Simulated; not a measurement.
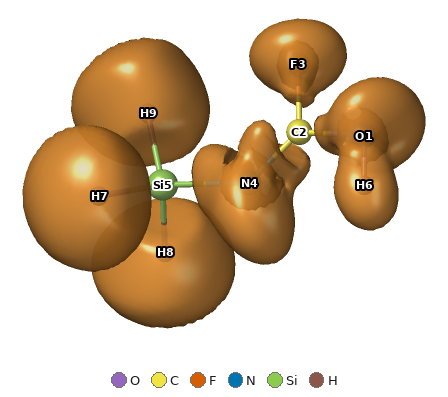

*CH$_{4}$FNOSi (SMILES OC(F)=N[SiH3]). Isosurface of the electron localisation function at 0.75 (orange), seen at a tilt. Core shells and regions of very low density are left out.*

Geometry: PBE0-D4/def2-TZVP.

Computed with RKS PBE0-D4/def2-TZVPP.

Input

```
crystal:
  periodic: [false, false, false]
  atoms:
    - {symbol: O, position_ang: [-1.699013, 1.438153, 1.020917]}
    - {symbol: C, position_ang: [-0.711861, 0.588319, 0.776762]}
    - {symbol: F, position_ang: [-0.268486, 0.147383, 1.949274]}
    - {symbol: N, position_ang: [-0.276710, 0.260208, -0.337522]}
    - {symbol: Si, position_ang: [0.991867, -0.825921, -0.777312]}
    - {symbol: H, position_ang: [-2.010476, 1.749508, 0.162008]}
    - {symbol: H, position_ang: [1.996273, -0.059029, -1.555110]}
    - {symbol: H, position_ang: [0.407018, -1.879169, -1.643603]}
    - {symbol: H, position_ang: [1.659789, -1.465850, 0.387487]}
basis:
  gaussian: {orbitals: def2-TZVPP}
hamiltonian: {xc: pbe0, dispersion: d4}
output: {orbitals: {seedname: orbitals}}
```

Run with:

```sh
dft run in.yaml --threads 2 --pin off --events-out ev --progress --plain --max-ram 4352MiB
```

**Describe the localisation domains.**

The surface consists of three regions around hydrogen nuclei, one region on F in which the atom's valence shell and bonds are merged, one region on N in which the atom's valence shell and bonds are merged and one joined region spread over several atoms (H, O), in which their bonds and any lone pairs are merged.

Values along some short contacts:
C–N (1.24 Å): the ELF peaks at about 0.90 between the atoms (a short, multiple covalent bond). C–O (1.33 Å): the ELF peaks at about 0.90 between the atoms; a shared but strongly polarised pair.

Timing: the PBE0-D4/def2-TZVPP single point behind this (9 atoms in its input) took 3.1 s of wall time on 2 threads of AMD EPYC 7B13. The host was shared with other jobs. The program was a development build.
